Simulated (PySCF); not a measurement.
**C$_{9}$H$_{8}$O$_{3}$S$_{2}$ (SMILES COC(=O)c1csc2cc(OC)sc12): density, localisation and related maps**

```
atom    x (Å)    y (Å)    z (Å)
   C  -3.0495   1.8562  -0.7317
   O  -2.0648   0.9214  -0.3235
   C  -2.5224  -0.1936   0.2714
   O  -3.6914  -0.4182   0.4654
   C  -1.4123  -1.0782   0.6426
   C  -1.5670  -2.2875   1.2663
   S  -0.0805  -3.0980   1.5743
   C   0.8117  -1.8002   0.8556
   C   2.1783  -1.5374   0.6304
   C   2.3435  -0.3337   0.0091
   O   3.5293   0.1880  -0.3348
   C   3.5174   1.4450  -0.9715
   S   0.8268   0.4980  -0.3104
   C  -0.0420  -0.8054   0.4094
   H  -3.7318   1.3980  -1.4510
   H  -2.5113   2.6835  -1.1867
   H  -3.6271   2.1993   0.1294
   H  -2.4936  -2.7387   1.5595
   H   2.9889  -2.1838   0.9043
   H   3.0688   2.2080  -0.3274
   H   2.9604   1.4035  -1.9130
   H   4.5582   1.6931  -1.1685
```

Geometry: GFN2-xTB.

The calculation used CAM-B3LYP/6-31G*, SCF density, gas phase, non-relativistic (PySCF 2.14.0).

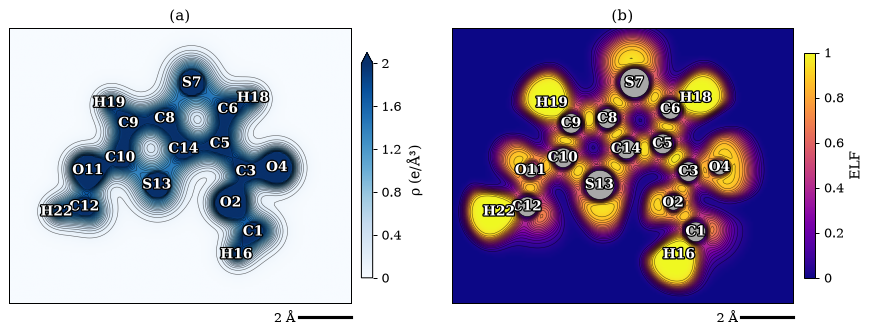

Figure 1. (a) total electron density; (b) ELF on the plane of atoms O11, C12 and H22. Grey discs cover the atomic cores in the ELF map.

Question: What does the map show?

Answer: The section cuts through C, O, S and H sites. C–O (1.21 Å): ρ is about 3.3 e/Å³ halfway; the ELF peaks at about 0.85 between the atoms; a short, multiple covalent bond. C–C (1.36 Å): ρ at the midpoint is about 2.2 e/Å³; the ELF peaks at about 0.95 between the atoms; a covalent bond. C–S (1.72 Å): ρ is about 1.5 e/Å³ halfway; the ELF peaks at about 0.90 between the atoms, as expected for a covalent bond. C–H (1.07 Å): the density is about 2.1 e/Å³ at the midpoint; the ELF climbs to about 1 towards the hydrogen, as it does in any bond to H: a covalent bond by its length. C–O (1.34 Å): the density is about 2.4 e/Å³ at the midpoint; the ELF peaks at about 0.90 between the atoms: a shared but strongly polarised pair. The ELF also peaks beside S13, O4, O11 and S7, away from the bonds: lone-pair regions.

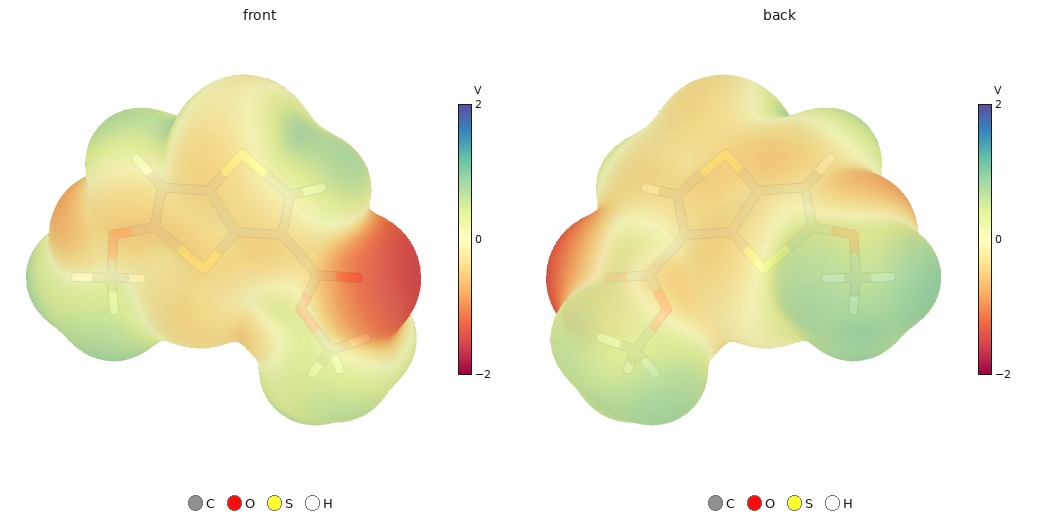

Figure 2. The electrostatic potential painted on the density surface at 0.001 e/bohr³, seen from the front and from behind; red is negative and blue positive.

Question: Describe the electrostatic potential map.

Answer: The most negative region (about −1.5 V) lies over O4, the most positive (about +0.9 V) over C12 and H22. O4 is a likely acceptor of a hydrogen bond.

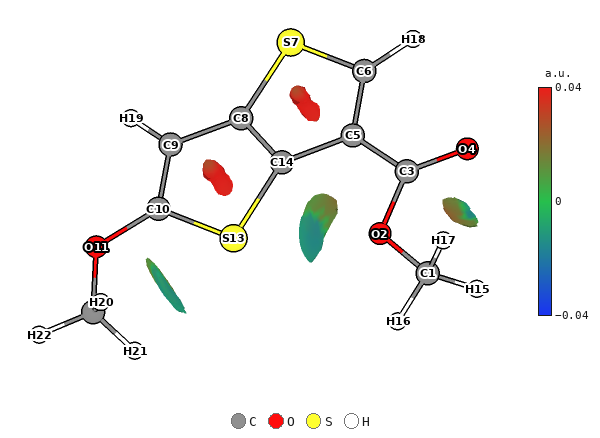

Figure 3. Non-covalent interaction (NCI) plot: the surface where the reduced density gradient is 0.5, for densities under 0.05 a.u., coloured by sign(λ₂)ρ; seen at a tilt.

Question: Identify the weak interactions.

Answer:
- Between O2 on one side and S13 and C14 on the other: a weak contact, attractive (blue-green) on one side and crowded (olive to red) on the other
- Between S13 on one side and C12 on the other: a weak contact, attractive (blue-green) on one side and crowded (olive to red) on the other
- Between C1 and H17 on one side and O4 and C3 on the other: a weak contact (green)
- Inside the ring or cage of C5, C6, S7, C8 and C14: steric crowding (red)
- Inside the ring or cage of C8, C9, C10, S13 and C14: steric crowding (red)

Run time: the CAM-B3LYP/6-31G* NMR shielding run behind this (22 atoms in its input) needed 1.8 min (wall time) on one thread of Arm Neoverse V1, with a peak memory of 1.3 GiB. The host was shared with other jobs, which can slow a run.
